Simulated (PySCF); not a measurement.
Si⁺: atomic calculation

- system: Si⁺, configuration 1s2 2s2 2p6 3s2 3d1, multiplicity 2.
- method: unrestricted PBE0, dyall-acv3z, spin-free X2C-1e, Gaussian nucleus (PySCF)

## The input
```python
from pyscf import gto, scf, dft, mp, cc
import basis_set_exchange as bse
mol = gto.M(atom="Si 0 0 0", charge=1, spin=1, symmetry="D2h",
            basis=gto.basis.parse(bse.get_basis("dyall-acv3z", elements=["Si"], fmt="nwchem")),
            nucmod="G")
mf = dft.UKS(mol, xc="PBE0").sfx2c1e()
mf.irrep_nelec = {'Ag': (3, 3), 'B1g': (1, 0), 'B1u': (1, 1), 'B2u': (1, 1), 'B3u': (1, 1)}
mf.kernel()
```

The script is an equivalent of what the driver set up; the driver started from orbitals of its own, so the log can be shorter than this script's would be, and it computed the properties (radii, ⟨L²⟩, response) afterwards. It held the occupations shell by shell, which the script's counts by irreducible representation don't always enforce.

## Log (extracts)
```
damping factor = 0
level_shift factor = 0
DIIS = <class 'pyscf.scf.diis.CDIIS'>
diis_start_cycle = 1
diis_space = 10
diis_damp = 0
SCF conv_tol = 1e-09
SCF conv_tol_grad = None
number electrons alpha = 7  beta = 6
XC functionals = PBE0
    C. Adamo and V. Barone.,  J. Chem. Phys. 110, 6158 (1999)
    M. Ernzerhof and G. E. Scuseria.,  J. Chem. Phys. 110, 5029 (1999)
cycle= 1 E= -289.257348049987  delta_E= -0.00688  |g|= 0.013  |ddm|= 0.143
cycle= 2 E= -289.257477347403  delta_E= -0.000129  |g|= 0.00275  |ddm|= 0.0312
cycle= 3 E= -289.257487164981  delta_E= -9.82e-06  |g|= 0.001  |ddm|= 0.00768
cycle= 4 E= -289.257488177471  delta_E= -1.01e-06  |g|= 0.000186  |ddm|= 0.00268
cycle= 5 E= -289.25748822103  delta_E= -4.36e-08  |g|= 2.16e-05  |ddm|= 0.000654
cycle= 6 E= -289.257488221237  delta_E= -2.06e-10  |g|= 3.03e-06  |ddm|= 3.18e-05
converged SCF energy = -289.257488221237  <S^2> = 0.75072502  2S+1 = 2.0007249
```

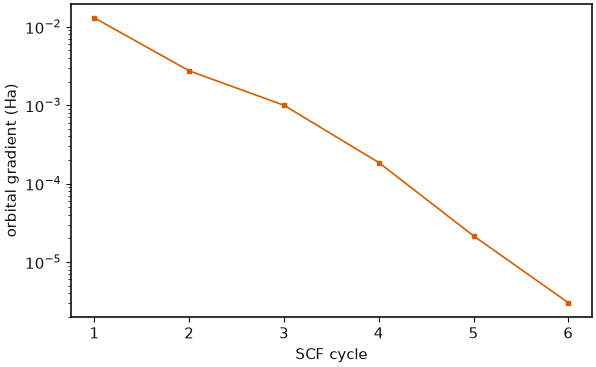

**Figure 1.** Convergence: orbital gradient against the SCF cycle. The residual falls at every step. It goes from 0.013 to 3.0×10⁻⁶ in 6 steps.

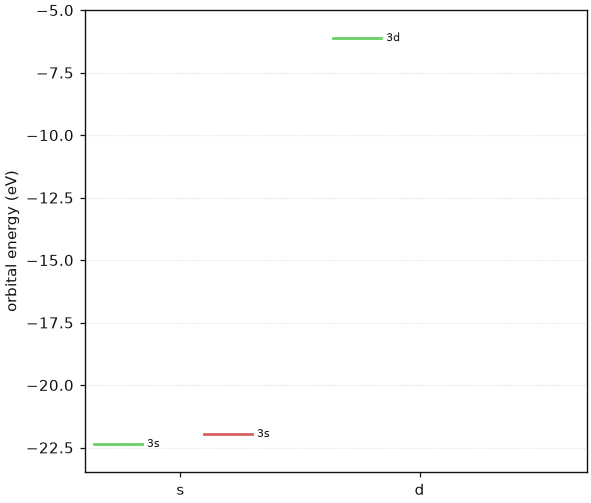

**Figure 2.** Orbital energies of the mean field, from the top down to −22.4 eV, by angular momentum, α spin at the left of each column and β at the right; ×n counts the orbitals under one label. Empty levels that the record names by l alone aren't drawn. The highest filled orbital is 3d α at −6.12 eV, the lowest empty one p α at −12.7 eV.

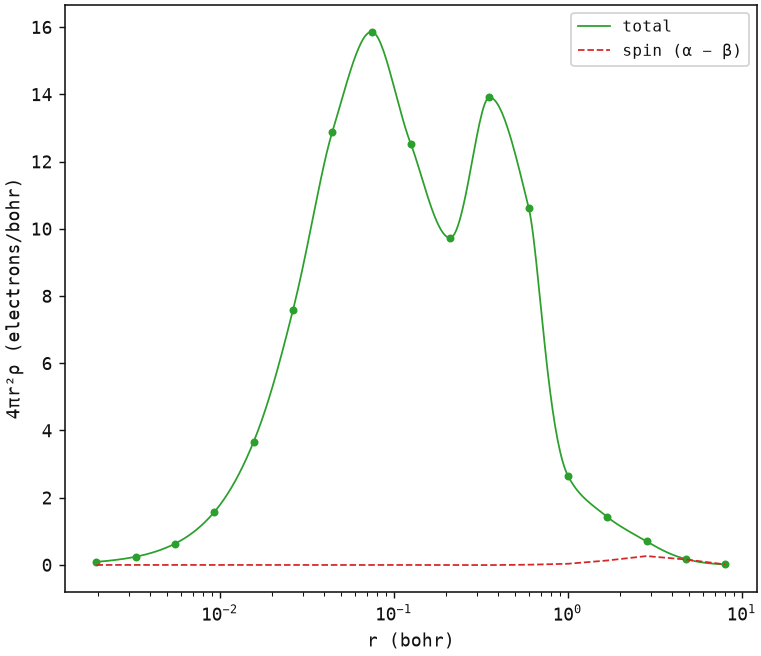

**Figure 3.** Spherically averaged radial density 4πr²ρ of the mean field and its spin part; markers are the stored points, which are sparse, and the line is a monotone interpolation between them. The largest stored value is 15.9 electrons/bohr at r = 0.075 bohr. Root-mean-square radii of the shells: 1s 0.129, 2p 0.601, 2s 0.617, 3s 2.16, 3d 4.11 bohr.

## Key numbers

```tsv
quantity	value
outcome	converged
total energy	−289.257488 hartree
⟨S²⟩	0.751
⟨L²⟩	6.00
SCF iterations	6
hardware	1 CPU thread, shared host
CPU time	63 s (integrals apart)
```

## Notes

The driver held the occupations shell by shell, and empty p levels lie below the filled 3d. This is not the ground configuration of the species. Limits: unstable response matrix: no polarizability.
